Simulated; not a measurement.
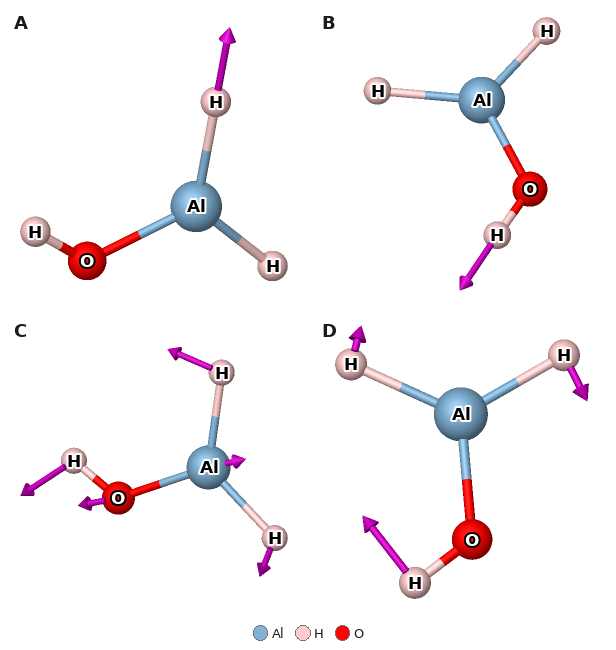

4 normal modes of one molecule or complex, as arrows. Harmonic vibrations computed with RKS PBE0-D4/def2-TZVP at a stationary point of the same level.

Match the panels to the wavenumbers 673 cm⁻¹, 865 cm⁻¹, 1929 cm⁻¹, 3960 cm⁻¹.

A: 1929 cm⁻¹, Al–H stretching
B: 3960 cm⁻¹, O–H stretching
C: 865 cm⁻¹
D: 673 cm⁻¹, Al–O–H bending

The PBE0-D4/def2-TZVP vibrational analysis behind this (5 atoms in its input) took 15 s on 2 threads (processor not recorded). The program was a development build.
